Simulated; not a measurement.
**Ligand exchange: C2H11NSi3 + C4H8O → C2H10OSi3 + C4H9N**

Species: C2H11NSi3 `C=C[Si](N)([SiH3])[SiH3]`, singlet; C4H8O (cyclobutanol) `OC1CCC1`, singlet; C2H10OSi3 `C=C[Si](O)([SiH3])[SiH3]`, singlet; C4H9N (cyclobutylamine) `NC1CCC1`, singlet. The partners trade NH2 for OH: Si–NH2 and C–OH bonds give way to Si–OH and C–NH2.

Shapes, held fixed at every level: PBE0-D4/def2-TZVP. Flexible molecules stand in one conformer, not always the lowest. Programs: an electronic-structure code. Electronic energies: no zero-point or thermal term.

| level | kind | ΔE (kJ/mol) | less CCSD(T)/CBS estimate |
| --- | --- | --- | --- |
| SPW92/def2-TZVPP | LDA | -37.8 | +5.6 |
| PBE-D4/def2-TZVPP | GGA | -38.9 | +4.5 |
| r2SCAN-D4/def2-TZVPP | meta-GGA | -41.2 | +2.2 |
| B2PLYP/def2-TZVPP | double hybrid | -43.6 | -0.2 |
| CCSD(T)/def2-SVP | coupled cluster or CI | -39.3 | +4.1 |
| CCSD/def2-SVP | coupled cluster or CI | -39.6 | +3.8 |
| CCSD/def2-TZVPP | coupled cluster or CI | -44.0 | -0.6 |
| CCSD(T)/CBS estimate | coupled cluster or CI | -43.4 | 0.0 |

The highest level, CCSD(T)/CBS estimate, gives ΔE = -43.4 kJ/mol; the levels span -44.0 to -37.8. The column of differences is taken from that level and isn't an error. No measured value is set beside it here. The CBS estimate extrapolates MP2 from def2-TZVPP and def2-QZVPP and adds CCSD(T) − MP2 in the triple-zeta set, cores frozen.

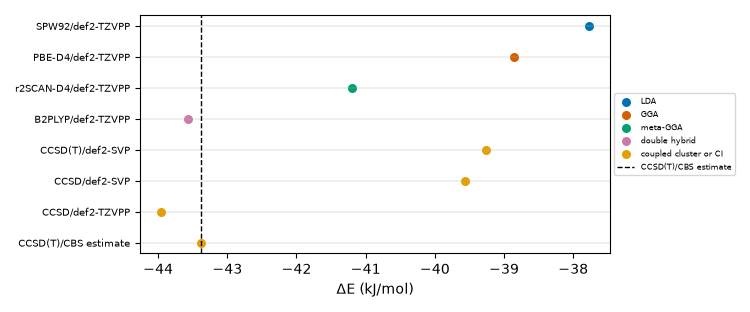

The values of the table, level by level.

Timing: 27 of the runs behind this (inputs of 13 to 17 atoms) took 1.1 s to 3.5 min of wall time each (median 3.5 s), on 2 to 4 threads of Arm Neoverse V1 or Arm Neoverse V2 (where recorded), plus one NVIDIA H100 GPU for 13 of the runs. Some hosts and some GPUs were shared with other jobs. The program was a development build.
